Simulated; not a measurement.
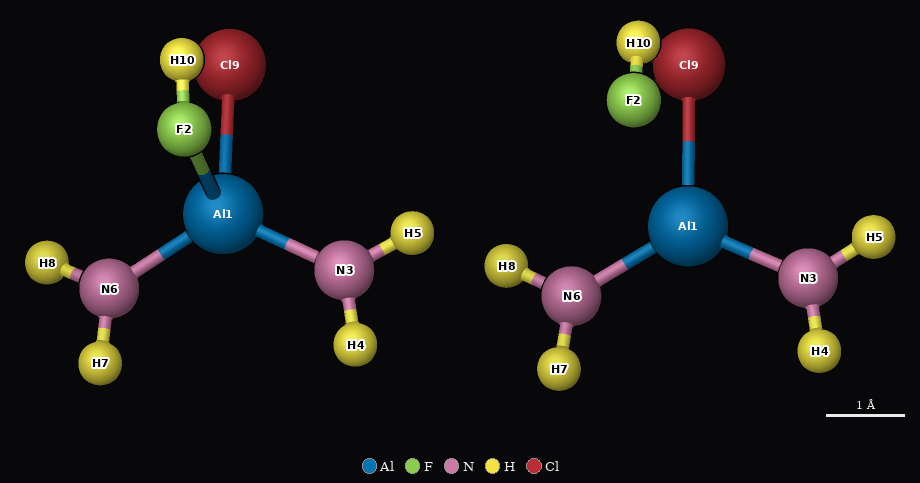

Two geometries of AlN₂H₅ClF, drawn at one scale. One is the start of a relaxation, the other its converged end. A ball-and-stick model, seen at a tilt.

The calculation used RHF/6-31G* in the program. Settings: no spin polarisation; force threshold 0.03 eV/Å; at most 50 steps.

> Which geometry has the lower energy?

The left one is the relaxed one. The run was meant to prepare an end point of a later path (reaction) calculation, from a guessed geometry; whether the relaxed structure still is that end point isn't judged here. The largest move after the best rigid fit is that of F2, 0.53 Å. Largest moves by element: F 0.53 Å, Al 0.25 Å, H 0.23 Å, N 0.16 Å, Cl 0.08 Å. Some distances before and after: Al1–F2 2.884 → 2.117 Å, Al1–Cl9 2.203 → 2.164 Å, Al1–N3 1.761 → 1.773 Å, F2–H10 0.918 → 0.924 Å. New bonds form, among them: Al1–F2 (2.88 → 2.12 Å). Among the angles between lasting bonds that change: N3–Al1–N6 126.1° → 123.2°. The energy falls by 17.1 kJ/mol in 6 geometry steps. The largest force component goes from 0.72 to 0.014 eV/Å.

Limits of the set-up: the start holds two separate molecules, 2.6 Å apart at their closest, whose relative position is a soft coordinate and is computed without a dispersion correction; Hartree-Fock leaves out electron correlation.

Run time: the run behind this (10 atoms in its input) took 22 s of wall time on one thread of Intel Xeon Platinum 8488C (Sapphire Rapids), with a peak memory of 0.2 GiB. Command: `dft run input.yaml --threads 1 --pin off --max-ram 2048MiB --backend cpu --events-out ev --progress --plain --runs-dir out`. The host was shared, and the program was a development build.
